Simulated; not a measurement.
# LiSi: structure types compared, part 2 of 4

Aim: relax 2 candidate structures of LiSi by the same steps and rank them by energy.

DFT PBE, scalar-relativistic, plane waves, PAW.

### 4 Full relaxation (candidate A)

input.yaml reads:

```yaml
crystal:
  lattice:
    - [1.9671641906, -4.6997422729, 0.0]
    - [1.9671641906, 4.6997422729, 0.0]
    - [0.0, 0.0, 3.7018142303]
  atoms:
    - { symbol: Li, position: [0.8582873889, 0.1417126111, 0.25] }
    - { symbol: Li, position: [0.1417126111, 0.8582873889, 0.75] }
    - { symbol: Si, position: [0.5758247234, 0.4241752766, 0.25] }
    - { symbol: Si, position: [0.4241752766, 0.5758247234, 0.75] }
basis:
  ecutwfc: 420
kpoints:
  mp_grid: { grid: [12, 12, 12] }
hamiltonian:
  xc: pbe
scf:
  occupations: { method: gaussian, width: 0.1 }
output:
  forces: true
  stress: true
  eigenvalues: true
relax:
  adjacent_minimum: "off"
  f_tol: 0.01
  max_steps: 80
  cell: { stress_tol: 0.05 }
```

Started as:

```bash
dft run input.yaml --threads 1 --pin off --max-ram 2560MiB --backend cpu --events-out ev --progress --plain --runs-dir out
```

What it wrote:

```text
Warning: RAYON_NUM_THREADS=1 ignored (pool sized by the plan → 1); use --threads N
Engine: dft, x86_64-unknown-linux-gnu
Pseudopotentials: kind: paw
Pseudopotential: Li, paw, valence charge 3, recommended cutoff 420 eV (normal), Li.paw
Pseudopotential: Si, paw, valence charge 4, recommended cutoff 420 eV (normal), Si.paw
Functional definition: PBE
  parameter kappa = 0.804
  parameter beta = 0.06672455060314922
  exchange = pbe_x(kappa = kappa, mu = beta*pi^2/3)
  correlation = pbe_c(beta = beta)
Crystal: 4 atoms, lattice volume = 68.448 Å³
Basis set: ecut = 420 eV, 1317 PW (Γ), exchange–correlation on 72×72×50 points (8 copies of the dense FFT grid, shifted against one another)
Bands: 11, of which v1, the nominal top of the filled ones, is band 7 counted from 1 (6 counted from 0)
Symmetry: 8 space group operations
Space group: Cmcm (ITA 63), of the structure as read, at distance tolerance 4.1e-5 Å
k-points: 301 of 1728
Non-local potential: Li, projectors of the file, l = 0: 3, l = 1: 2, l = 2: 1
Non-local potential: Si, projectors of the file, l = 0: 2, l = 1: 2, l = 2: 2
PAW form: soft (Blöchl's): semilocal exchange-correlation on the pseudo side does not see the compensation charge
PAW one-centre angular grid: Li, 110 points (default); XC on 64 Gauss nodes
PAW one-centre angular grid: Si, 110 points (default); XC on 64 Gauss nodes
Initial density: superposition of atomic densities (neutral atoms: chi_scale 0, normalization atom), corrected by the library's trained network
Initial wavefunctions: pseudopotential atomic-orbital guess
Functional: x = pbe(κ = 0.804, μ = 0.2195149727645171), c = pbe(β = 0.06672455060314922)
SCF iter   1: F=—  HF=-1681.493207 eV  |F-HF|=—  |Δ(HF+E_count)|=         —  Δρ=1.80e-3  dr2=3.42e-3  ethr=1.77e-3  ⟨swp⟩=5.3  Hψ=22941  notcnv=0
preconditioner: auto → none  [metal: Δε(μ)=0.013 eV  Ē_g=7.370 eV  σ=0.100 eV  W_gap=0.07  n_scr=8 (ndim 8)  ℏωp=14.2 eV  f_vac=0.000  D(μ)=0.85/eV (n_scr^D=2)  sad-step TF]
SCF iter   2: F=—  HF=-1681.492905 eV  |F-HF|=—  |Δ(HF+E_count)|=   3.02e-4  Δρ=1.18e-3  dr2=1.71e-3  ethr=2.44e-5  ⟨swp⟩=1.0  Hψ=5722  notcnv=0
SCF iter   3: F=—  HF=-1681.492628 eV  |F-HF|=—  |Δ(HF+E_count)|=   2.77e-4  Δρ=2.28e-4  dr2=7.25e-5  ethr=1.22e-5  ⟨swp⟩=2.0  Hψ=4375  notcnv=0
SCF iter   4: F=—  HF=-1681.492610 eV  |F-HF|=—  |Δ(HF+E_count)|=   1.72e-5  Δρ=8.07e-5  dr2=4.75e-6  ethr=5.18e-7  ⟨swp⟩=2.1  Hψ=4428  notcnv=0
SCF iter   5: F=—  HF=-1681.492612 eV  |F-HF|=—  |Δ(HF+E_count)|=   1.07e-6  Δρ=2.05e-5  dr2=4.45e-7  ethr=3.39e-8  ⟨swp⟩=2.1  Hψ=4711  notcnv=0
SCF iter   6: F=-1681.492611 eV  HF=-1681.492611 eV  |F-HF|=4.56e-8  |Δ(HF+E_count)|=   1.34e-7  Δρ=7.09e-6  dr2=6.59e-8  ethr=7.14e-10  ⟨swp⟩=5.0  Hψ=13673  notcnv=0
SCF 1 converged in 6 iterations: F = -1681.492611 eV  dr2 = 6.59e-8
relax step   1: F+E_penalty+E_count = -1681.49261137 eV  Δ(F+E_penalty+E_count) = +0.000e0 eV  max|allowed force component| = 1.124e-1 eV/Å  Δτ_max = 0.0000 Å  P = +0.052 GPa  Ω = 68.448 Å³  (6 SCF iters, dr2 threshold 1.00e-7 eV, accepted)
Crystal: 4 atoms, lattice volume = 69.008 Å³
Basis set: ecut = 420 eV, 1341 PW (Γ), exchange–correlation on 72×72×50 points (8 copies of the dense FFT grid, shifted against one another)
Initial density: handed on by an earlier stage of this run
Initial wavefunctions: those handed on with the density
iter 1 solved again at ethr=2.45e-5 eV; its pass at ethr=3.10e-3 eV (dr2=3.43e-3 eV) is discarded
SCF iter   1: F=—  HF=-1681.496578 eV  |F-HF|=—  |Δ(HF+E_count)|=         —  Δρ=1.45e-3  dr2=3.44e-3  ethr=2.45e-5  ⟨swp⟩=1.1  Hψ=25692  notcnv=0
preconditioner: auto → none  [metal: Δε(μ)=0.004 eV  Ē_g=7.364 eV  σ=0.100 eV  W_gap=0.02  n_scr=8 (ndim 8)  ℏωp=14.1 eV  f_vac=0.000  D(μ)=1.07/eV (n_scr^D=2)]
SCF iter   2: F=—  HF=-1681.495598 eV  |F-HF|=—  |Δ(HF+E_count)|=   9.80e-4  Δρ=4.23e-4  dr2=1.25e-4  ethr=2.45e-5  ⟨swp⟩=2.0  Hψ=4382  notcnv=0
SCF iter   3: F=—  HF=-1681.495587 eV  |F-HF|=—  |Δ(HF+E_count)|=   1.11e-5  Δρ=2.23e-4  dr2=1.62e-5  ethr=8.95e-7  ⟨swp⟩=2.1  Hψ=4481  notcnv=0
SCF iter   4: F=—  HF=-1681.495603 eV  |F-HF|=—  |Δ(HF+E_count)|=   1.55e-5  Δρ=5.35e-5  dr2=1.06e-6  ethr=1.16e-7  ⟨swp⟩=2.0  Hψ=4264  notcnv=0
SCF iter   5: F=-1681.495604 eV  HF=-1681.495604 eV  |F-HF|=1.18e-8  |Δ(HF+E_count)|=   1.03e-6  Δρ=5.84e-6  dr2=1.68e-8  ethr=2.86e-9  ⟨swp⟩=5.3  Hψ=16418  notcnv=0
SCF 2 converged in 5 iterations: F = -1681.495604 eV  dr2 = 1.68e-8
relax step   2: F+E_penalty+E_count = -1681.49560367 eV  Δ(F+E_penalty+E_count) = -2.992e-3 eV  max|allowed force component| = 3.704e-2 eV/Å  Δτ_max = 0.0338 Å  P = -0.073 GPa  Ω = 69.008 Å³  energy of the carried Pulay correction = -4.533e-5 eV  (5 SCF iters, dr2 threshold 4.00e-7 eV, accepted)
Crystal: 4 atoms, lattice volume = 68.986 Å³
iter 1 solved again at ethr=1.14e-6 eV; its pass at ethr=3.10e-3 eV (dr2=1.60e-4 eV) is discarded
SCF iter   1: F=—  HF=-1681.496610 eV  |F-HF|=—  |Δ(HF+E_count)|=         —  Δρ=3.60e-4  dr2=1.86e-4  ethr=1.14e-6  ⟨swp⟩=2.0  Hψ=25062  notcnv=0
preconditioner: auto → none  [metal: Δε(μ)=0.027 eV  Ē_g=7.363 eV  σ=0.100 eV  W_gap=0.15  n_scr=8 (ndim 8)  ℏωp=14.1 eV  f_vac=0.000  D(μ)=1.00/eV (n_scr^D=2)]
SCF iter   2: F=—  HF=-1681.496532 eV  |F-HF|=—  |Δ(HF+E_count)|=   7.84e-5  Δρ=1.12e-4  dr2=9.61e-6  ethr=1.14e-6  ⟨swp⟩=2.5  Hψ=4782  notcnv=0
SCF iter   3: F=—  HF=-1681.496529 eV  |F-HF|=—  |Δ(HF+E_count)|=   2.34e-6  Δρ=3.22e-5  dr2=7.82e-7  ethr=6.86e-8  ⟨swp⟩=2.6  Hψ=4770  notcnv=0
SCF iter   4: F=-1681.496529 eV  HF=-1681.496529 eV  |F-HF|=3.24e-9  |Δ(HF+E_count)|=   6.85e-8  Δρ=9.88e-6  dr2=5.75e-8  ethr=2.42e-9  ⟨swp⟩=5.0  Hψ=15863  notcnv=0
SCF 3 converged in 4 iterations: F = -1681.496529 eV  dr2 = 5.75e-8
relax step   3: F+E_penalty+E_count = -1681.49652942 eV  Δ(F+E_penalty+E_count) = -9.257e-4 eV  max|allowed force component| = 1.459e-2 eV/Å  Δτ_max = 0.0041 Å  P = +0.015 GPa  Ω = 68.986 Å³  energy of the carried Pulay correction = -4.356e-5 eV  (4 SCF iters, dr2 threshold 3.39e-7 eV, accepted)
Crystal: 4 atoms, lattice volume = 69.036 Å³
Basis set: ecut = 420 eV, 1349 PW (Γ), exchange–correlation on 72×72×50 points (8 copies of the dense FFT grid, shifted against one another)
iter 1 solved again at ethr=5.36e-7 eV; its pass at ethr=3.10e-3 eV (dr2=7.50e-5 eV) is discarded
SCF iter   1: F=—  HF=-1681.496693 eV  |F-HF|=—  |Δ(HF+E_count)|=         —  Δρ=2.04e-4  dr2=8.34e-5  ethr=5.36e-7  ⟨swp⟩=2.6  Hψ=24935  notcnv=0
preconditioner: auto → none  [metal: Δε(μ)=0.032 eV  Ē_g=7.360 eV  σ=0.100 eV  W_gap=0.18  n_scr=8 (ndim 8)  ℏωp=14.1 eV  f_vac=0.000  D(μ)=1.00/eV (n_scr^D=2)]
SCF iter   2: F=—  HF=-1681.496651 eV  |F-HF|=—  |Δ(HF+E_count)|=   4.15e-5  Δρ=5.65e-5  dr2=2.93e-6  ethr=5.36e-7  ⟨swp⟩=2.0  Hψ=4386  notcnv=0
SCF iter   3: F=—  HF=-1681.496649 eV  |F-HF|=—  |Δ(HF+E_count)|=   1.74e-6  Δρ=2.48e-5  dr2=3.57e-7  ethr=2.09e-8  ⟨swp⟩=2.2  Hψ=4599  notcnv=0
SCF iter   4: F=—  HF=-1681.496649 eV  |F-HF|=—  |Δ(HF+E_count)|=   1.11e-8  Δρ=8.46e-6  dr2=4.57e-8  ethr=2.55e-9  ⟨swp⟩=1.1  Hψ=3428  notcnv=0
SCF iter   5: F=-1681.496649 eV  HF=-1681.496649 eV  |F-HF|=3.52e-10  |Δ(HF+E_count)|=  2.49e-10  Δρ=1.39e-6  dr2=9.19e-10  ethr=2.09e-10  ⟨swp⟩=4.1  Hψ=10538  notcnv=0
SCF 4 converged in 5 iterations: F = -1681.496649 eV  dr2 = 9.19e-10
relax step   4: F+E_penalty+E_count = -1681.49664939 eV  Δ(F+E_penalty+E_count) = -1.200e-4 eV  max|allowed force component| = 7.190e-4 eV/Å  Δτ_max = 0.0032 Å  P = +0.003 GPa  Ω = 69.036 Å³  energy of the carried Pulay correction = -4.763e-5 eV  (5 SCF iters, dr2 threshold 2.93e-8 eV, accepted)
Initial wavefunctions: pseudopotential atomic-orbital guess (no wavefunctions were taken with the density)
iter 1 solved again at ethr=8.39e-8 eV; its pass at ethr=3.10e-3 eV (dr2=1.17e-5 eV) is discarded
SCF iter   1: F=—  HF=-1681.496709 eV  |F-HF|=—  |Δ(HF+E_count)|=         —  Δρ=5.32e-5  dr2=4.72e-8  ethr=8.39e-8  ⟨swp⟩=2.9  Hψ=31562  notcnv=0
preconditioner: auto → none  [metal: Δε(μ)=0.028 eV  Ē_g=7.360 eV  σ=0.100 eV  W_gap=0.16  n_scr=8 (ndim 8)  ℏωp=14.1 eV  f_vac=0.000  D(μ)=1.01/eV (n_scr^D=2)]
SCF iter   2: F=—  HF=-1681.496711 eV  |F-HF|=—  |Δ(HF+E_count)|=   2.73e-6  Δρ=2.66e-5  dr2=1.18e-8  ethr=3.37e-10  ⟨swp⟩=2.0  Hψ=5401  notcnv=0
SCF iter   3: F=—  HF=-1681.496717 eV  |F-HF|=—  |Δ(HF+E_count)|=   5.66e-6  Δρ=1.27e-6  dr2=1.62e-9  ethr=8.44e-11  ⟨swp⟩=2.0  Hψ=5417  notcnv=0
SCF iter   4: F=—  HF=-1681.496717 eV  |F-HF|=—  |Δ(HF+E_count)|=   5.00e-9  Δρ=3.60e-7  dr2=4.44e-11  ethr=1.16e-11  ⟨swp⟩=2.1  Hψ=4308  notcnv=0
SCF iter   5: F=-1681.496717 eV  HF=-1681.496717 eV  |F-HF|=1.00e-11  |Δ(HF+E_count)|=  3.52e-10  Δρ=1.19e-7  dr2=5.40e-12  ethr=1.00e-12  ⟨swp⟩=4.1  Hψ=10428  notcnv=0
SCF 5 converged in 5 iterations: F = -1681.496717 eV  dr2 = 5.40e-12
relax step   5: F+E_penalty+E_count = -1681.49671699 eV  Δ(F+E_penalty+E_count) = -6.760e-5 eV  max|allowed force component| = 7.227e-4 eV/Å  Δτ_max = 0.0000 Å  P = +0.005 GPa  Ω = 69.036 Å³  stress off target by 1.84e-2 GPa  SCF on the basis re-selected at this cell (its energy is not comparable with the rows above)  (5 SCF iters)
basis re-selected at this cell: Δ(F+E_penalty+E_count) = -6.760e-5 eV, ΔP = +0.001 GPa vs the last step (what re-selecting the basis moved, of the pressure what is left beyond the Pulay correction that the steps carried, after the strain that the cell walked since its last selection, with what the two solves' SCF thresholds leave and, on support functions, any second-order correction that the steps lacked; it is no measure of the basis error at this ecutwfc). This SCF's stress stands 1.84e-2 GPa from its target on what of the cell is left free (relax.cell.stress_tol is 5.00e-2 GPa) and its largest allowed force component is 7.23e-4 eV/Å (relax.f_tol is 1.00e-2 eV/Å): within both
SCF converged after 5 iterations
Free energy (F): -1681.496717 eV
Harris-Foulkes:  -1681.496717 eV  (|F-HF|=1.00e-11)
Internal energy: -1681.491662 eV  (E = F + TS)
E sigma→0 (E₀):  -1681.494190 eV
Entropy (-TS):   -0.005055 eV (-1.264 meV/atom)
Fermi energy:    4.206329 eV
--- Per-component energies (eV) ---
  E_band       = -163.883669
  E_kinetic    = 122.251872
  E_local      = -292.581982  (includes V_loc(G=0)·N_el)
  E_nonlocal   = -14.094885
  E_hartree    = 85.359052
  E_xc         = -131.181860
  E_vxc        = -120.209244  (∫ρ·V_xc dr)
  E_paw        = -1067.163151  (= ΣΔE_a)
  E_vpaw       = -29.967566  (= ΣTr[D̂ρ^β])
  E_aug_tail   = 0.000032  (compensation charges beyond the density's cutoff)
  E_ewald      = -384.080739
  E_smearing   = -0.005055  (= −TS)
  E_closure    = 0.000000  (closes the sum)
  Σ components = -1681.496717   (vs F -1681.496717, Δ=0.00e0)
--- Forces (eV/Å), atoms counted from 1 ---
  atom   1  Li     0.00000000    -0.00011600    -0.00000000
  atom   2  Li     0.00000000     0.00011600     0.00000000
  atom   3  Si     0.00000000    -0.00072269     0.00000000
  atom   4  Si     0.00000000     0.00072269    -0.00000000
  max |Σ_I F_I| component: 0.00e0 eV/Å
--- Stress (GPa, compression-positive) ---
        0.010589       0.000000      -0.000000
        0.000000      -0.015226       0.000000
       -0.000000       0.000000       0.018406
  P = ⅓ Tr σ = 0.0046 GPa (0.046 kbar)
--- Band table (eV; the first three rows and the last of 301) ---
  k-point 0: bands = ["-41.5243", "-41.5166", "-5.9958", "0.5490", "2.1250", "2.8090", "3.2609", "6.2279", "6.3902", "7.1223", "9.7202"]
  k-point 1: bands = ["-41.5241", "-41.5167", "-5.9271", "0.4630", "2.1746", "2.4170", "3.3286", "6.4453", "6.8740", "7.1516", "9.3302"]
  k-point 2: bands = ["-41.5236", "-41.5170", "-5.7215", "0.0382", "1.9419", "2.3171", "3.5312", "6.5977", "7.2055", "8.2362", "8.5605"]
  k-point 300: bands = ["-41.5198", "-41.5198", "-3.3356", "-3.3356", "1.2062", "1.2062", "5.1724", "5.1724", "8.7450", "8.7450", "10.6423"]
--- Relaxed structure (4 steps of the walk, 4 accepted, 1 SCFs on fresh bases) ---
  F+E_penalty+E_count = -1681.49671699 eV   max|allowed force component| = 7.227e-4 eV/Å   (the final SCF, on the basis selected at the relaxed cell)
  cell:  # Å, volume = 69.0364 Å³
    - [2.0021653676963838, -4.656471323406682, 5.51279847761286e-33]
    - [2.0021653676963838, 4.656471323406682, -6.9667052630876095e-34]
    - [4.357212009091005e-33, -2.445485240102327e-33, 3.7024672656241613]
  atoms:
    - { symbol: Li, position: [0.8611083814363295, 0.1388916185636705, 0.24999999999999994] }
    - { symbol: Li, position: [0.1388916185636705, 0.8611083814363295, 0.7499999999999998] }
    - { symbol: Si, position: [0.5759266850486049, 0.4240733149513951, 0.24999999999999994] }
    - { symbol: Si, position: [0.4240733149513951, 0.5759266850486049, 0.7499999999999998] }
```

It took 1.9 min on 1 thread of Intel Xeon Platinum 8259CL at 2.50GHz (Skylake/Cascade Lake), shared host; peak memory 0.59 GiB.

Relaxation path:

| step | E - E(step 1) (eV/cell) | largest force component (eV/Å) | pressure (GPa) | volume (Å³) |
| --- | --- | --- | --- | --- |
| 1 | 0.0000 | 0.1124 | 0.05 | 68.45 |
| 2 | -0.0030 | 0.0370 | -0.07 | 69.01 |
| 3 | -0.0039 | 0.0146 | 0.01 | 68.99 |
| 4 | -0.0040 | 0.0007 | 0.00 | 69.04 |
| 5 | -0.0041 | 0.0007 | 0.00 | 69.04 |

Step 1 is the start. Step 5 repeats the geometry before it on a plane-wave basis chosen anew for that cell, so its energy need not be comparable with the rows above.

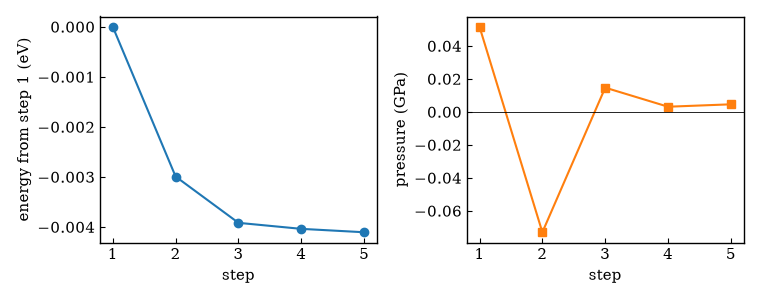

Energy and pressure along the relaxation.

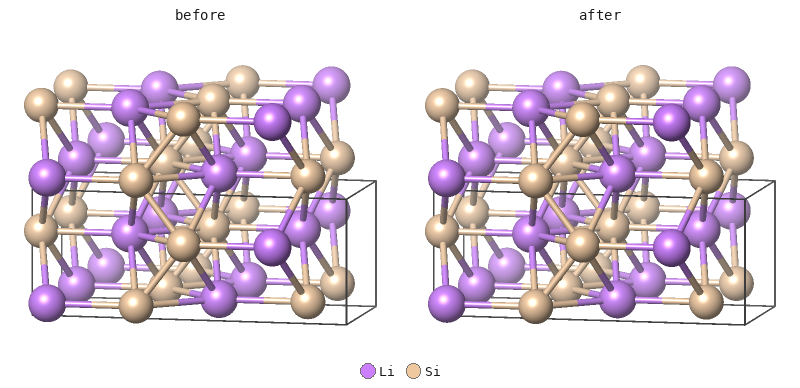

The structure before (left) and after (right) the relaxation, drawn at the same scale. The change is too small to see at this scale.

Lengths and angles in the start's conventional setting:

|  | before | after | change |
| --- | --- | --- | --- |
| a (Å) | 3.934 | 4.004 | +1.8 % |
| b (Å) | 9.399 | 9.313 | -0.9 % |
| c (Å) | 3.702 | 3.702 | 0.0 % |
| volume (Å³/atom) | 17.11 | 17.26 | +0.9 % |
| shortest distance (Å) | 2.336 | 2.330 | -0.3 % |
| space group (0.01 Å) | Cmcm | Cmcm | same |

Forces and stress were held to the start's 8 operations: a distortion of lower symmetry was not tested.

### 5 Candidate B: ZrSi type (Cmcm, No. 63)

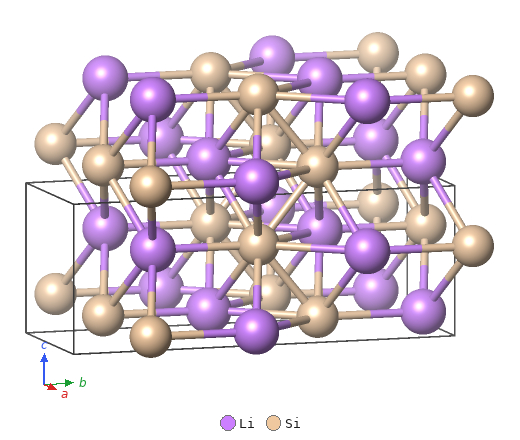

The start of candidate B, seen slightly off an axis (lithium purple, silicon light orange); 2×1×2 cells, with atoms on the faces drawn twice.

```
Li Si
1.0
     1.83442   -4.83313    0.00000
     1.83442    4.83313    0.00000
     0.00000    0.00000    3.65323
Li Si
2 2
Direct
  0.35440 0.64560 0.75000
  0.64560 0.35440 0.25000
  0.07760 0.92240 0.75000
  0.92240 0.07760 0.25000
```

### 6 Probe: one point at the start (candidate B)

input.yaml reads:

```yaml
crystal:
  lattice:
    - [1.8344151807, -4.8331284132, 0.0]
    - [1.8344151807, 4.8331284132, 0.0]
    - [0.0, 0.0, 3.6532349083]
  atoms:
    - { symbol: Li, position: [0.3544, 0.6456, 0.75] }
    - { symbol: Li, position: [0.6456, 0.3544, 0.25] }
    - { symbol: Si, position: [0.0776, 0.9224, 0.75] }
    - { symbol: Si, position: [0.9224, 0.0776, 0.25] }
basis:
  ecutwfc: 420
kpoints:
  mp_grid: { grid: [6, 6, 6] }
hamiltonian:
  xc: pbe
scf:
  occupations: { method: gaussian, width: 0.1 }
  lower_state_search: "off"
output:
  forces: true
  stress: true
  eigenvalues: true
```

Started as:

```bash
dft run input.yaml --threads 1 --pin off --max-ram 2560MiB --backend cpu --events-out ev --progress --plain --runs-dir out
```

What it wrote, cut to the lines that bear on the results:

```text
Warning: RAYON_NUM_THREADS=1 ignored (pool sized by the plan → 1); use --threads N
[...]
Pseudopotentials: kind: paw
Pseudopotential: Li, paw, valence charge 3, recommended cutoff 420 eV (normal), Li.paw
Pseudopotential: Si, paw, valence charge 4, recommended cutoff 420 eV (normal), Si.paw
Functional definition: PBE
[...]
Crystal: 4 atoms, lattice volume = 64.779 Å³
[...]
  atom   3  Si     0.00000000     0.53951416     0.00000000
  atom   4  Si     0.00000000    -0.53951416     0.00000000
[...]
--- Stress (GPa, compression-positive) ---
        2.666138       0.000000       0.000000
        0.000000      -2.385661       0.000000
        0.000000       0.000000       3.386314
  P = ⅓ Tr σ = 1.2223 GPa (12.223 kbar)
--- Band table (eV; the first three rows and the last of 52) ---
  k-point 0: bands = ["-40.9349", "-40.9266", "-5.6297", "0.5218", "2.1079", "3.4251", "4.6747", "6.8460", "7.5578", "8.4281", "9.6244"]
[...]
```

Wall time 3.5 s (1 thread of Intel Xeon Platinum 8259CL at 2.50GHz (Skylake/Cascade Lake), shared host); peak memory 0.39 GiB.

The probe gives pressure 1.2 GPa, largest force 0.54 eV/Å, gap on this mesh none (metal). With stress or forces this large, a rough relaxation on a coarse mesh goes ahead of the careful one.

[end of part 2 of 4]
